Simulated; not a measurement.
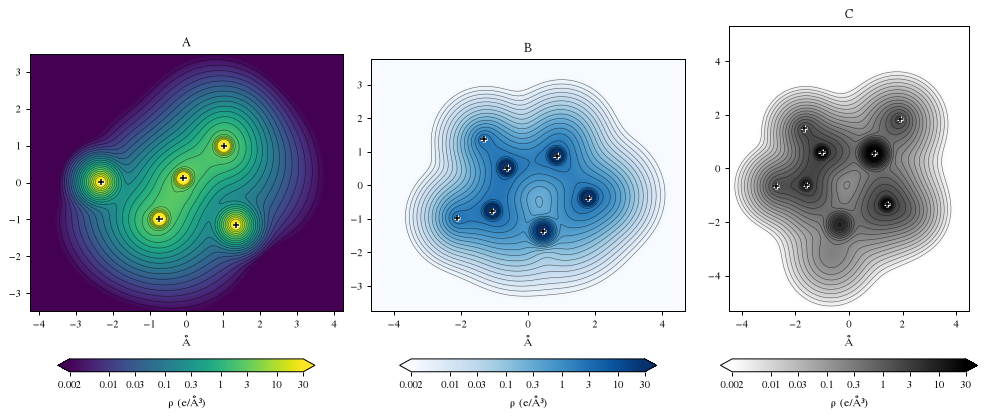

The total electron density of 3 systems, each on a plane through atoms (crosses mark nuclei in the plane).

The calculation used isolated molecule in a Gaussian basis; Kohn-Sham density functional theory, functional PBE0.

System 1: C3H6Al2 (SMILES [CH]1=[CH][AlH][CH2][AlH]1), the plane of atoms C1, Al5 and C3. Geometry: B3LYP-D3(BJ)/def2-SVP.

```xyz
11

C    -2.1645    0.1837    0.6990
C    -2.0664   -0.8215   -0.2237
C    -0.1002    1.3292   -1.3437
Al   -0.7017   -0.5170   -1.6091
Al   -0.9156    1.6764    0.4042
H    -2.8922    0.0743    1.5202
H    -2.7188   -1.7034   -0.1115
H    -0.1928   -1.6019   -2.6515
H    -0.6234    1.9635   -2.0905
H     0.9742    1.5437   -1.4631
H    -0.6269    2.8498    1.4349
```

System 2: C3H2Li2, the plane of atoms C1, Li5 and C2. Geometry: B3LYP-D3(BJ)/def2-SVP.

```yaml
atoms:
  - { symbol: C, position_ang: [-1.9111, 1.0360, 0.9365] }
  - { symbol: C, position_ang: [-1.4096, 0.0481, 0.3039] }
  - { symbol: C, position_ang: [-1.0068, -1.2728, 0.0308] }
  - { symbol: Li, position_ang: [-1.9792, -0.7980, 1.8998] }
  - { symbol: Li, position_ang: [-1.4564, 2.1319, -0.5239] }
  - { symbol: H, position_ang: [-1.5615, -1.8320, -0.7360] }
  - { symbol: H, position_ang: [0.0703, -1.4922, 0.0265] }
```

System 3: C4H6Be (SMILES [Be]1[CH]=CC[CH2]1), the plane of atoms C3, C2 and H7. Geometry: B3LYP-D3(BJ)/6-311G**.

```yaml
atoms:
  - { symbol: C, position_ang: [0.7872, -0.6497, -2.3409] }
  - { symbol: C, position_ang: [1.2210, 0.2151, -1.3967] }
  - { symbol: C, position_ang: [2.4738, 1.0794, -1.5996] }
  - { symbol: C, position_ang: [3.1669, 0.8456, -2.9903] }
  - { symbol: Be, position_ang: [1.9972, -0.2828, -3.3764] }
  - { symbol: H, position_ang: [-0.0992, -1.2455, -2.1692] }
  - { symbol: H, position_ang: [0.7124, 0.3525, -0.4385] }
  - { symbol: H, position_ang: [3.1684, 0.8669, -0.7786] }
  - { symbol: H, position_ang: [2.1834, 2.1299, -1.4818] }
  - { symbol: H, position_ang: [3.2007, 1.7670, -3.5736] }
  - { symbol: H, position_ang: [4.1930, 0.4965, -2.8654] }
```

Question: Match each panel to its system.

Answer: Panel A is system 2, C3H2Li2: the plane holds C and Li. C–C (1.28 Å): ρ is about 2.5 e/Å³ halfway. Panel B is system 3, C4H6Be: the plane holds C, Be and H. C–C (1.35 Å): ρ at the midpoint is about 2.3 e/Å³. Panel C is system 1, C3H6Al2: the plane holds C, Al and H. C–C (1.37 Å): ρ at the midpoint is about 2.2 e/Å³.

Cost: 3 timed runs behind this (inputs of 7 to 11 atoms) took 3.3 to 12 s of wall time each, on 1 to 2 threads of Arm Neoverse V2 or Intel Xeon 6975P-C (Granite Rapids). Launch command of the longest: `dft run input.yaml --threads 2 --pin off --max-ram 4350MiB --events-out events.jsonl --progress --plain --runs-dir runs`. The hosts were shared with other jobs. The program was a development build.
